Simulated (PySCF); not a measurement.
**Run report: C$_{5}$H$_{8}$Se, NMR shielding calculation**

System: C$_{5}$H$_{8}$Se.
Method: GIAO B97-D/aug-cc-pVDZ NMR shielding, non-relativistic, gas phase (PySCF 2.14.0).

The geometry comes from this level: GFN2-xTB. It belongs to a series of runs on one base structure; here: B97-D/aug-cc-pVDZ; aux def2-universal-jkfit. Figures and captions count atoms from 1; the log counts them from 0 in places.

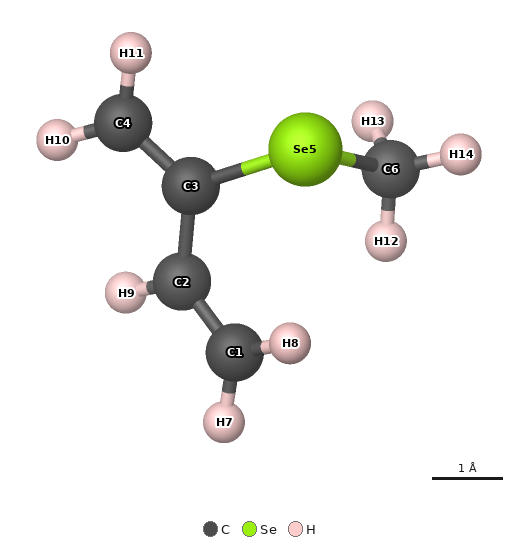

Figure 1. The input geometry (ball-and-stick view, seen on its broad side; atoms are numbered from 1 in the order of the input). Bond lengths as drawn: C–C 1.33 to 1.45 Å, C–H 1.08 to 1.09 Å and C–Se 1.94 to 1.96 Å.

## The input
```
{"job": {"kind": "nmr", "xc": "B97-D", "basis": "aug-cc-pVDZ", "pop": false, "scf": {"aux": "def2-universal-jkfit"}}, "charge": 0, "multiplicity": 1}
C     -1.359456    -1.421390     0.449575
C     -1.335803    -0.104326     0.296197
C     -0.303645     0.780357     0.811554
C     -0.478285     2.091554     0.960620
Se     1.394256     0.006616     1.353787
C      1.940918    -0.678347    -0.399087
H     -2.164145    -2.024550     0.066053
H     -0.579873    -1.941302     0.984934
H     -2.143208     0.400148    -0.221704
H     -1.412203     2.568883     0.707496
H      0.295140     2.722881     1.364052
H      1.185902    -1.361158    -0.779352
H      2.075425     0.158721    -1.079598
H      2.884298    -1.198558    -0.256669
```

The first line tells a small driver script what to run in PySCF; the rest is the geometry in Å.

Hardware: 1 CPU thread, shared host.

Command:
```bash
OMP_NUM_THREADS=1 python <driver script> task.json out
```

## The program's output
```
final grid: 112096 points
cycle   1  E = -2597.8385102935  dE = -4.084e-01  |g| = 4.814e-01  |ddm| = 1.500e+01
cycle   2  E = -2597.7830135112  dE =  5.550e-02  |g| = 6.538e-01  |ddm| = 4.850e+00
cycle   3  E = -2597.9051261781  dE = -1.221e-01  |g| = 9.616e-02  |ddm| = 2.126e+00
cycle   4  E = -2597.9076633480  dE = -2.537e-03  |g| = 4.134e-02  |ddm| = 3.172e-01
cycle   5  E = -2597.9080109119  dE = -3.476e-04  |g| = 1.928e-02  |ddm| = 1.215e-01
cycle   6  E = -2597.9081137919  dE = -1.029e-04  |g| = 4.733e-03  |ddm| = 5.227e-02
cycle   7  E = -2597.9081199935  dE = -6.202e-06  |g| = 1.177e-03  |ddm| = 1.250e-02
cycle   8  E = -2597.9081203567  dE = -3.632e-07  |g| = 4.604e-04  |ddm| = 4.436e-03
cycle   9  E = -2597.9081204160  dE = -5.926e-08  |g| = 1.341e-04  |ddm| = 1.478e-03
cycle  10  E = -2597.9081204194  dE = -3.362e-09  |g| = 7.093e-05  |ddm| = 4.061e-04
cycle  11  E = -2597.9081204206  dE = -1.223e-09  |g| = 3.295e-05  |ddm| = 2.140e-04
cycle  12  E = -2597.9081204209  dE = -3.415e-10  |g| = 7.711e-06  |ddm| = 9.087e-05
converged SCF energy = -2597.9081204209

GIAO shielding tensors (ppm)
atom      isotropic    diamagn.    paramagn.     s11        s22        s33       span
  0 C       78.112     225.790    -147.678    -11.681     72.252    173.765    185.446
  1 C       65.028     193.952    -128.925    -29.313     74.269    150.128    179.441
  2 C       43.534     181.103    -137.569    -37.597     37.189    131.010    168.607
  3 C       77.688     226.224    -148.536     -5.252     86.907    151.411    156.663
  4 Se    1622.175    2981.779   -1359.603   1339.382   1446.155   2080.990    741.608
  5 C      172.421     199.323     -26.902    152.372    168.185    196.707     44.334
  6 H       26.315      36.189      -9.874     24.207     26.299     28.439      4.231
  7 H       25.577      37.356     -11.779     22.106     24.127     30.497      8.391
  8 H       25.117      34.609      -9.492     23.758     24.156     27.438      3.680
  9 H       26.091      40.055     -13.964     23.290     25.201     29.782      6.491
 10 H       25.830      36.827     -10.997     22.972     23.574     30.944      7.972
 11 H       29.284      24.453       4.831     23.447     29.208     35.196     11.749
 12 H       29.755      24.905       4.849     24.285     27.372     37.607     13.322
 13 H       30.259      31.912      -1.653     25.571     27.033     38.173     12.602
```

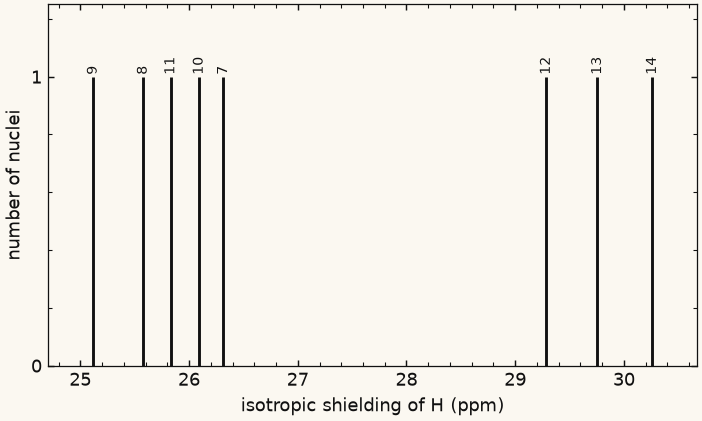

Figure 2. Isotropic shieldings of the hydrogen nuclei in this fixed geometry, labelled by atom number; shielding grows to the right, so chemical shift grows to the left. The least shielded is H9 (25.1 ppm), the most shielded H14 (30.3 ppm).

## Key numbers

| quantity | value |
| --- | --- |
| outcome | converged |
| total energy | −2597.908120 hartree |
| HOMO | −5.01 eV |
| LUMO | −1.93 eV |
| dipole moment | 1.44 D |
| isotropic shielding, C | 43.5 to 172.4 ppm |
| isotropic shielding, Se | 1622.2 ppm |
| isotropic shielding, H | 25.1 to 30.3 ppm |
| wall time | 61 s |
| peak memory | 0.75 GiB |

## Notes

Settings chosen away from the usual ones: B97-D/aug-cc-pVDZ; aux def2-universal-jkfit. Spin–orbit coupling is left out, which matters for the heavy atoms.

Hardware used: one thread of Intel Xeon Platinum 8488C. The machine was shared with other jobs.
